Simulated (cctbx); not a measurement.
# Bonding in the diffraction of ZnSiP₂

ZnSiP₂ in the tetragonal space group I4̄2d, with a = 5.425 Å and c = 10.526 Å. Static structure factors of the conventional cell, from a density by PBE in GPAW (a 450 eV cutoff and 4 × 4 × 4 k-points), are set against those of free spherical atoms at the same places. The cell and the atoms were relaxed with PBE first. The right panel gives the relative changes of the structure factors for X-rays and for electrons, without the weakest reflections.

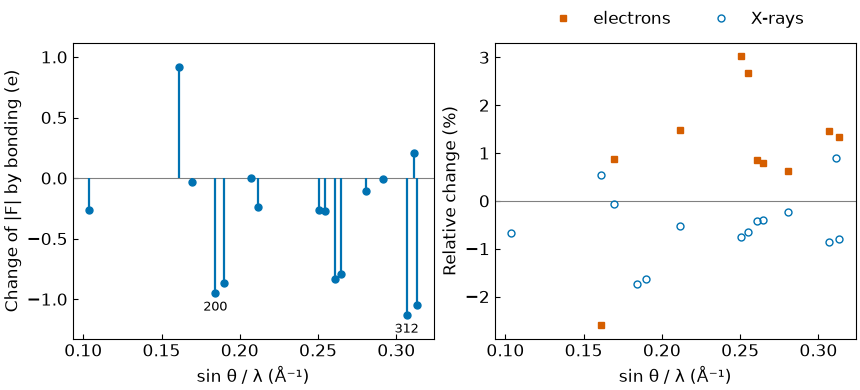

Among the reflections shown the largest change is on 312: |F| goes from 131.86 to 130.73 e, a change of −0.9 %. Electrons feel the nuclei and the electrons together, and at low angles the two nearly cancel, so the same change of density weighs more: for electrons the structure factor of 213 changes by 3.0 %, for X-rays by −0.8 %.

```
reflection  d (Å)  free atoms (e)  crystal (e)  change (e)
       101  4.822           38.99        38.73      −0.264
       112  3.100          170.55       171.47       0.919
       103  2.946           47.30        47.27      −0.035
       200  2.713           54.42        53.47      −0.947
       004  2.631           53.20        52.34      −0.865
       202  2.411            0.95         0.95       0.000
       211  2.364           45.62        45.38      −0.236
       213  1.996           35.03        34.76      −0.265
```

Values given without a source come from calculations.

Wall times in the study that this comes from, which may hold more runs than are used here (ZnSiP2), on shared hosts:

| program | run | level | atoms | k-mesh | cutoff | hardware | wall time |
| --- | --- | --- | --- | --- | --- | --- | --- |
| GPAW | SCF and density | PBE | 8 | 4×4×4 | 450 eV | 4 MPI ranks of Arm Neoverse V2 | 15 s |
| cctbx | structure factors | – | – | – | – | 1 thread of Arm Neoverse V2 | 0.27 s |

Each time is that of one step. Some steps read the files of earlier runs, which need not all be listed here.
